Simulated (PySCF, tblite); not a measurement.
# C₇H₈BCl: geometry, infrared bands and NMR shifts

Aim: predict the infrared bands and NMR shifts of C₇H₈BCl (`BC#CC#C[C@@H](Cl)CC`).

Programs: tblite 0.8.0 and PySCF 2.14.0, with density-fitted response routines of our own. Each step states its level of theory. These are calculated values for one molecule in the gas phase, unless marked as measured. Atoms count from 0, in the outputs and in this text.

## Step 1: The starting structure

17 atoms, charge 0, multiplicity 1; geometry from: force field or distance geometry start.

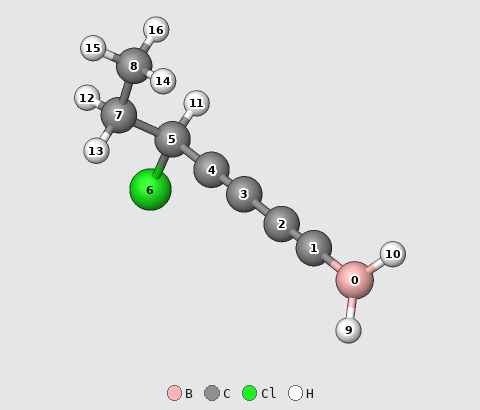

The starting geometry (boron pink, carbon grey, chlorine green, hydrogen white), atoms numbered.

## Step 2: Geometry optimisation with GFN2-xTB

The job: settings as JSON, then the geometry in Å.

```
{"job": {"kind": "relax", "xc": "GFN2-xTB", "basis": "xTB"}, "charge": 0, "multiplicity": 1}
B      4.996900     0.728000     0.625900
C      3.526600     0.388300     0.288000
C      2.395600     0.107300     0.042600
C      1.044600    -0.200900    -0.271700
C     -0.101500    -0.482600    -0.513200
C     -1.502500    -0.811400    -0.835600
Cl    -1.562300    -2.481600    -1.444400
C     -2.387500    -0.669800     0.410700
C     -2.530000     0.774500     0.864900
H      5.726500    -0.117100     0.987100
H      5.376300     1.833800     0.478000
H     -1.861800    -0.139400    -1.636900
H     -3.412600    -1.059400     0.173600
H     -1.983400    -1.287600     1.239100
H     -1.554500     1.195200     1.179500
H     -3.230500     0.828700     1.742300
H     -2.946800     1.405900     0.046700
```

Started as:

```bash
> OMP_NUM_THREADS=1 python probes_run.py task.json out
```

One launch serves the whole session: the jobs run in the order shown.

Output:

```text
step      E/eV     max force
  0    -672.66971    4.903
  1    -672.46535    7.396
  2    -672.85985    1.610
  3    -672.86644    1.949
  4    -672.90291    0.628
  5    -672.91405    0.247
  6    -672.92409    0.300
  7    -672.92933    0.202
  8    -672.93448    0.167
  9    -672.93764    0.160
 10    -672.94040    0.128
 11    -672.94217    0.100
 12    -672.94314    0.064
 13    -672.94363    0.059
 14    -672.94401    0.055
 15    -672.94435    0.055
 16    -672.94461    0.032
 17    -672.94480    0.031
 18    -672.94498    0.040
 19    -672.94521    0.054
 20    -672.94546    0.044
 21    -672.94565    0.030
 22    -672.94578    0.026
 23    -672.94589    0.038
 24    -672.94601    0.031
 25    -672.94612    0.024
 26    -672.94620    0.024
 27    -672.94629    0.033
 28    -672.94639    0.035
 29    -672.94649    0.025
 30    -672.94657    0.024
 31    -672.94663    0.024
 32    -672.94669    0.031
 33    -672.94676    0.026
 34    -672.94682    0.020
 35    -672.94688    0.018
 36    -672.94693    0.020
 37    -672.94698    0.020
 38    -672.94703    0.019
 39    -672.94709    0.018
 40    -672.94714    0.022
 41    -672.94720    0.026
 42    -672.94726    0.018
 43    -672.94730    0.016
 44    -672.94735    0.022
 45    -672.94741    0.025
 46    -672.94749    0.029
 47    -672.94759    0.025
 48    -672.94771    0.026
 49    -672.94784    0.038
 50    -672.94794    0.036
 51    -672.94802    0.023
 52    -672.94807    0.015
 53    -672.94811    0.019
 54    -672.94816    0.025
 55    -672.94822    0.020
 56    -672.94827    0.018
 57    -672.94831    0.015
 58    -672.94835    0.018
 59    -672.94840    0.018
 60    -672.94846    0.019
 61    -672.94853    0.020
 62    -672.94862    0.026
 63    -672.94872    0.027
 64    -672.94881    0.022
 65    -672.94889    0.018
 66    -672.94898    0.033
 67    -672.94909    0.037
 68    -672.94921    0.036
 69    -672.94935    0.021
 70    -672.94944    0.021
 71    -672.94958    0.024
 72    -672.94976    0.038
 73    -672.94998    0.041
 74    -672.95000    0.060
 75    -672.95015    0.037
 76    -672.95032    0.028
 77    -672.95039    0.022
 78    -672.95058    0.032
 79    -672.95072    0.038
 80    -672.95090    0.035
 81    -672.95107    0.024
 82    -672.95121    0.018
 83    -672.95127    0.021
 84    -672.95130    0.039
 85    -672.95137    0.020
 86    -672.95146    0.016
 87    -672.95152    0.020
 88    -672.95157    0.017
 89    -672.95162    0.020
 90    -672.95168    0.019
 91    -672.95174    0.015
 92    -672.95178    0.015
 93    -672.95182    0.015
 94    -672.95185    0.013
 95    -672.95188    0.011
 96    -672.95190    0.011
 97    -672.95192    0.011
 98    -672.95194    0.010
 99    -672.95198    0.016
100    -672.95204    0.023
101    -672.95211    0.025
102    -672.95218    0.024
103    -672.95223    0.024
104    -672.95227    0.024
105    -672.95231    0.018
106    -672.95235    0.009
```

The steps of the relaxation: (not every step is listed) (the energy doesn't fall at every step)

```
step  energy from step 0 (eV)  largest force (eV/Å)
   0                   0.0000                4.9027
   1                   0.2044                7.3965
   2                  -0.1901                1.6099
   3                  -0.1967                1.9493
   4                  -0.2332                0.6284
   5                  -0.2443                0.2468
   6                  -0.2544                0.2999
   7                  -0.2596                0.2015
   8                  -0.2648                0.1671
  17                  -0.2751                0.0313
  26                  -0.2765                0.0236
  35                  -0.2772                0.0175
  44                  -0.2776                0.0216
  53                  -0.2784                0.0194
  62                  -0.2789                0.0255
  71                  -0.2799                0.0242
  80                  -0.2812                0.0351
  89                  -0.2819                0.0199
  98                  -0.2822                0.0103
 101                  -0.2824                0.0254
 102                  -0.2825                0.0238
 103                  -0.2825                0.0241
 104                  -0.2826                0.0245
 105                  -0.2826                0.0175
 106                  -0.2826                0.0086
```

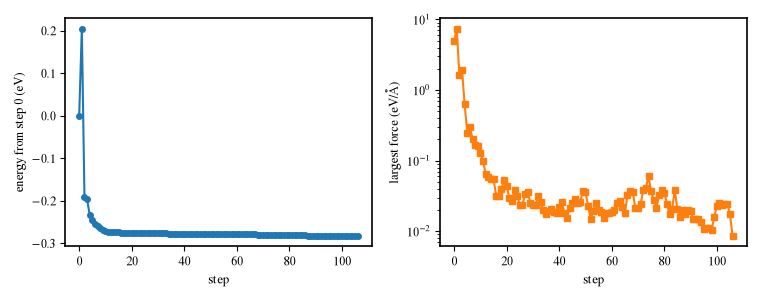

Energy and largest force along the relaxation.

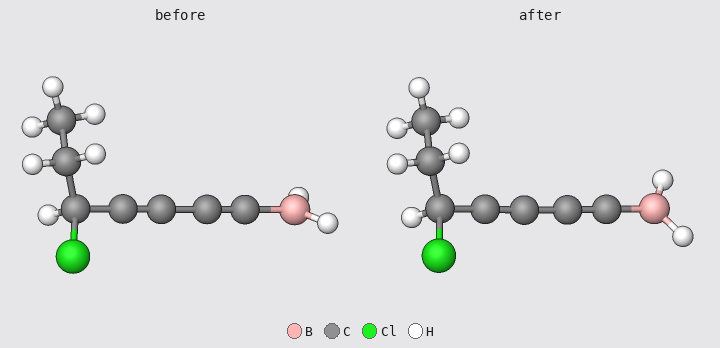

Before and after, at one scale.

Close pairs (by a distance rule), those that changed most:

```
  bond  before (Å)  after (Å)  change (Å)
 C2–C3       1.421      1.351      -0.070
 B0–C1       1.546      1.486      -0.060
C5–Cl6       1.779      1.821      +0.043
 C4–C5       1.475      1.434      -0.041
C8–H15       1.124      1.087      -0.037
C7–H12       1.122      1.091      -0.031
 C1–C2       1.191      1.221      +0.030
C8–H16       1.114      1.088      -0.026
```

The final coordinates are the input of the step that follows.

## Step 3: Vibrational analysis with GFN2-xTB

The job: settings as JSON, then the geometry in Å.

```
{"job": {"kind": "ir", "xc": "GFN2-xTB", "basis": "xTB"}, "charge": 0, "multiplicity": 1}
B      4.882945     0.723993     0.629397
C      3.477924     0.379347     0.289198
C      2.323615     0.095229     0.012429
C      1.043659    -0.222357    -0.279152
C     -0.114982    -0.465961    -0.534909
C     -1.477589    -0.823321    -0.802365
Cl    -1.533649    -2.561443    -1.344188
C     -2.369200    -0.652646     0.428174
C     -2.460075     0.813795     0.835820
H      5.722081    -0.081126     0.499398
H      5.132885     1.796542     1.026362
H     -1.863943    -0.243502    -1.646865
H     -3.362700    -1.039492     0.195832
H     -1.957166    -1.241197     1.250095
H     -1.473720     1.203685     1.076872
H     -3.096684     0.918443     1.710315
H     -2.880399     1.412042     0.030235
```

Output:

```text
mode    cm-1     km/mol
  1      45.9      0.27
  2      67.3      0.07
  3      70.5      0.05
  4      91.5      0.36
  5     127.4      0.11
  6     150.1      0.31
  7     202.2      0.85
  8     225.5      0.30
  9     248.8      0.12
 10     266.7      0.16
 11     342.5      2.30
 12     395.1      4.57
 13     401.3      0.70
 14     433.7      0.83
 15     462.4      1.39
 16     611.4      1.22
 17     712.5      4.62
 18     788.6    152.79
 19     812.6      6.27
 20     829.8      6.14
 21     913.2      7.76
 22     984.6      7.27
 23    1063.2      1.00
 24    1095.9      1.25
 25    1101.5     15.16
 26    1156.0     14.43
 27    1166.6     52.48
 28    1223.7      6.62
 29    1260.5     30.63
 30    1320.8      6.33
 31    1344.7     16.94
 32    1413.4      2.32
 33    1481.5      0.41
 34    1496.8      4.68
 35    1500.4      3.55
 36    2209.2     57.61
 37    2293.5     39.89
 38    2623.6    211.93
 39    2656.2    113.72
 40    2905.3      5.74
 41    2988.0     14.90
 42    2996.6     24.27
 43    3035.3     39.41
 44    3041.7     24.88
 45    3049.4     24.37
```

The strongest bands and the atoms that carry them (share of the mass-weighted mode):

```
cm⁻¹  km/mol                         atoms
 789   152.8    H10 35 %, H9 35 %, B0 27 %
1167    52.5                      H11 47 %
1260    30.6  H12 28 %, H11 25 %, H13 12 %
2209    57.6              C2 50 %, C1 46 %
2294    39.9              C3 51 %, C4 46 %
2624   211.9             H10 54 %, H9 41 %
2656   113.7    H9 51 %, H10 38 %, B0 11 %
3035    39.4                      H16 86 %
```

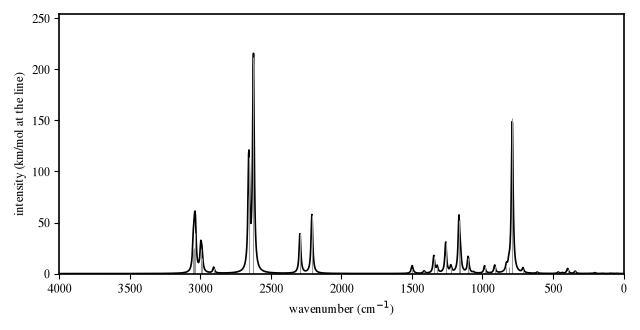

The infrared spectrum from these modes, unscaled. Lines are broadened to a width of 14 cm⁻¹ (Lorentzian).

## Step 4: NMR shieldings: PBE0/pcSseg-1

The job, as its differences from that of step 3:

```diff
@@ -1,2 +1,2 @@
-{"job": {"kind": "ir", "xc": "GFN2-xTB", "basis": "xTB"}, "charge": 0, "multiplicity": 1}
+{"job": {"kind": "nmr", "xc": "PBE0", "basis": "pcSseg-1"}, "charge": 0, "multiplicity": 1}
 B      4.882945     0.723993     0.629397
```

Level: GIAO PBE0/pcSseg-1 NMR shielding, non-relativistic, gas phase.

Output:

```text
coarse grid: 15272 points
cycle   1  E = -755.7909819369  dE =  1.143e+00  |g| = 4.446e-01  |ddm| = 4.305e+00
cycle   2  E = -755.7332652510  dE =  5.772e-02  |g| = 6.421e-01  |ddm| = 1.295e+00
cycle   3  E = -755.8292595805  dE = -9.599e-02  |g| = 2.248e-01  |ddm| = 8.337e-01
cycle   4  E = -755.8433923783  dE = -1.413e-02  |g| = 5.382e-02  |ddm| = 2.633e-01
cycle   5  E = -755.8441567809  dE = -7.644e-04  |g| = 1.295e-02  |ddm| = 5.850e-02
cycle   6  E = -755.8441924991  dE = -3.572e-05  |g| = 5.246e-03  |ddm| = 1.688e-02
cycle   7  E = -755.8441982138  dE = -5.715e-06  |g| = 2.802e-03  |ddm| = 6.229e-03
final grid: 144392 points
cycle   8  E = -755.8992241484  dE = -3.787e-05  |g| = 8.841e-03  |ddm| = 1.178e-01
cycle   9  E = -755.8991830670  dE =  4.108e-05  |g| = 1.542e-02  |ddm| = 1.973e-02
cycle  10  E = -755.8992413303  dE = -5.826e-05  |g| = 3.409e-03  |ddm| = 1.263e-02
cycle  11  E = -755.8992441701  dE = -2.840e-06  |g| = 5.360e-04  |ddm| = 3.063e-03
cycle  12  E = -755.8992442380  dE = -6.790e-08  |g| = 9.073e-05  |ddm| = 7.491e-04
cycle  13  E = -755.8992442399  dE = -1.884e-09  |g| = 4.799e-05  |ddm| = 1.647e-04
cycle  14  E = -755.8992442404  dE = -5.170e-10  |g| = 2.644e-05  |ddm| = 6.481e-05
converged SCF energy = -755.8992442404

GIAO shielding tensors (ppm)
atom      isotropic    diamagn.    paramagn.     s11        s22        s33       span
  0 B       34.137     196.860    -162.722    -37.557      1.047    138.922    176.478
  1 C       85.213     260.945    -175.733    -21.393     -9.935    286.965    308.358
  2 C       42.197     250.811    -208.614      2.488     24.413     99.690     97.202
  3 C      106.863     244.629    -137.766     33.844     39.892    246.852    213.008
  4 C       70.381     265.635    -195.254     -9.826     18.543    202.426    212.252
  5 C      129.567     245.121    -115.555    101.342    128.377    158.981     57.638
  6 Cl     684.978    1146.752    -461.773    402.212    583.983   1068.740    666.528
  7 C      148.860     248.064     -99.204    126.158    149.708    170.713     44.555
  8 C      172.157     248.075     -75.918    162.328    167.016    187.128     24.801
  9 H       24.958      29.624      -4.666     20.643     27.052     27.178      6.535
 10 H       24.962      30.264      -5.302     20.602     27.072     27.212      6.610
 11 H       27.081      29.581      -2.501     22.882     26.895     31.465      8.583
 12 H       29.627      29.382       0.245     24.158     30.163     34.560     10.402
 13 H       29.680      30.367      -0.687     25.883     29.814     33.343      7.460
 14 H       30.340      30.985      -0.645     25.275     30.369     35.377     10.102
 15 H       30.452      27.624       2.827     25.877     27.399     38.078     12.201
 16 H       30.858      29.416       1.442     26.796     28.595     37.183     10.387
```

It took 41 s on 1 thread of Arm Neoverse V2, shared host; peak memory 0.88 GiB.

The references, computed at this level on geometries of the same kind, shield at (ppm): 1H TMS 31.72, 13C TMS 186.9, 11B BF3·OEt2 100.1, 35Cl HCl 950. Their shielding less the atom's gives the shift. The references are single molecules in the gas phase. Atoms listed in one row are averaged.

```
        atoms                                    environment  σ (ppm)  δ (ppm)  δ scaled to CDCl3
           C2                                  alkyne carbon     42.2    144.7              139.3
           C4                                  alkyne carbon     70.4    116.5              111.8
           C1                                  alkyne carbon     85.2    101.7               97.4
           C3                                  alkyne carbon    106.9     80.1               76.2
           C5                propargylic sp3 CH bonded to Cl    129.6     57.4               54.1
           C7                                        sp3 CH2    148.9     38.1               35.2
           C8                                  methyl carbon    172.2     14.8               12.5
      H9, H10                hydrogen on a boron bonded to C    24.96     6.76                  –
          H11  hydrogen on a propargylic sp3 CH bonded to Cl    27.08     4.64               4.48
          H12                         hydrogen on an sp3 CH2    29.63     2.09               2.08
          H13                         hydrogen on an sp3 CH2    29.68     2.04               2.03
H14, H15, H16                    hydrogen on a methyl carbon    30.55     1.17               1.21
           B0                         boron bonded to C, 2 H     34.1     65.9                  –
          Cl6                           chlorine bonded to C      685      265                  –
```

The scaled column applies a straight-line fit of computed shieldings to shifts measured in CDCl3, with any fitted terms for Cl, Br or S neighbours (root-mean-square error 0.16 ppm for H, 1.9 ppm for C).

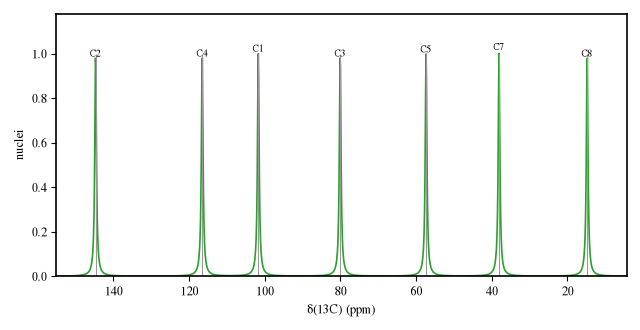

13C lines at the computed shifts, without couplings. Lines are broadened to a width of 0.52 ppm (Lorentzian).

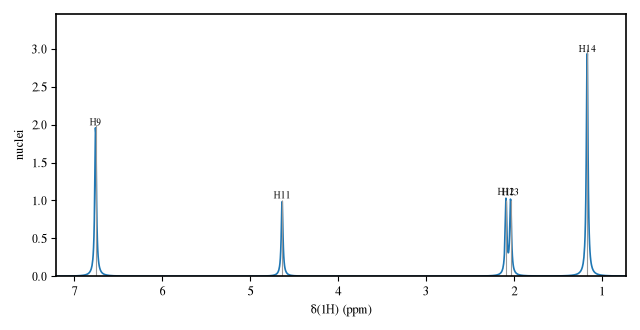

1H lines at the computed shifts, without couplings. Lines are broadened to a width of 0.02 ppm (Lorentzian).

The run also stored atomic charges by several schemes (e):

```
atoms  Mulliken    IAO  Hirshfeld  ESP fit
   B0      0.14   0.01       0.14     0.37
   C1     -0.30  -0.11      -0.08    -0.16
   C2      0.19   0.01      -0.01    -0.09
   C3      0.09  -0.04      -0.03     0.07
   C4     -0.02   0.01       0.00     0.01
   C5     -0.36  -0.09       0.03    -0.30
  Cl6     -0.09  -0.11      -0.07    -0.12
   C7     -0.20  -0.24      -0.07     0.16
   C8     -0.28  -0.42      -0.11    -0.23
```

ESP fit charges:

B0 0.37; C1 -0.16; C2 -0.09; C3 0.07; C4 0.01; C5 -0.30; Cl6 -0.12; C7 0.16; C8 -0.23; H9 -0.11; H10 -0.12; H11 0.24; H12 0.02; H13 0.05; H14 0.07; H15 0.07; H16 0.07

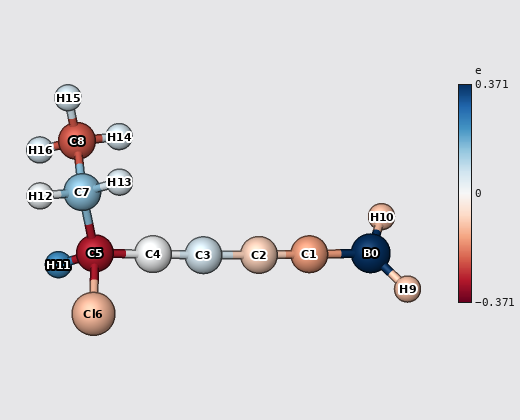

ESP fit charges, as colours on the atoms.

Mayer bond orders: B0–C1 1.21, C1–C2 2.06, C2–C3 0.95, C3–C4 2.07, C4–C5 1.00, C5–Cl6 1.06, C5–C7 1.00, C7–C8 1.05.

Orbitals, density, ELF and potential are computed afterwards from the orbital file.

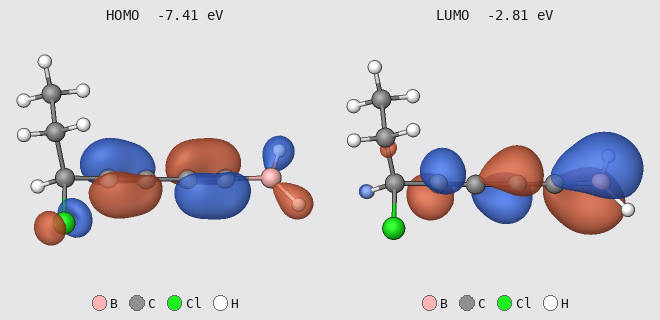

Frontier orbitals at PBE0/pcSseg-1; each surface holds 70 % of the orbital's density, blue and red mark the sign.

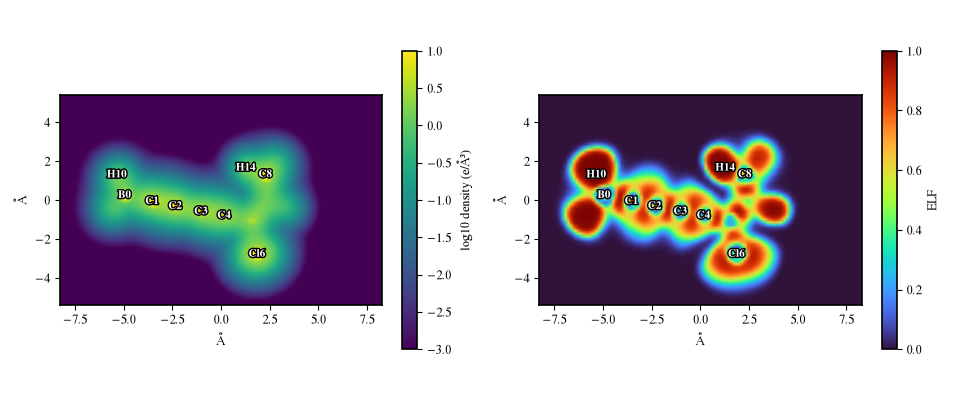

Density (left) and ELF (right) in a plane through or near 9 of the atoms.

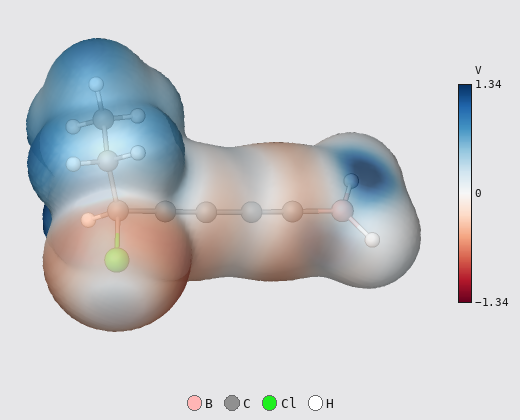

The potential that a unit positive charge feels on the 0.002 e/bohr³ surface, from -0.69 V near Cl6 to 1.34 V near H11.

## Step 5: What came out

| quantity | value |
| --- | --- |
| strongest single infrared mode (GFN2-xTB) | 2624 cm⁻¹, 212 km/mol |
| zero-point energy (GFN2-xTB) | 76.6 kcal/mol |
| 13C shifts against TMS (PBE0/pcSseg-1) | 144.7, 116.5, 101.7, 80.1, 57.4, 38.1, 14.8 ppm |
| 1H shifts against TMS (PBE0/pcSseg-1, means over atoms taken as alike) | 6.76, 4.64, 2.09, 2.04, 1.17 ppm |
| 11B shifts against BF3·OEt2 (PBE0/pcSseg-1) | 65.9 ppm |
| 35Cl shifts against HCl (PBE0/pcSseg-1) | 265 ppm |
| surface potential, least and greatest | -0.69 V and 1.34 V |

In words: The optimisation took 106 steps and gained 0.283 eV; among the close pairs (by a distance rule), C2–C3 changed most, from 1.421 to 1.351 Å. No mode is imaginary among the 45: a minimum at this level. The strongest single mode, at 2624 cm⁻¹, moves mainly H10 and H9. GFN2-xTB is a fitted tight-binding method: band positions and strengths are rough. Its intensities can rank the bands wrongly. At PBE0/pcSseg-1: The widest tensor belongs to Cl6: span 667 ppm, with a paramagnetic part of -462 ppm. By nearest atom (PBE0/pcSseg-1), the HOMO sits on C1, C2, C4 about 23 % each; C3 12 % and the LUMO on B0 33 %; C2 20 %.
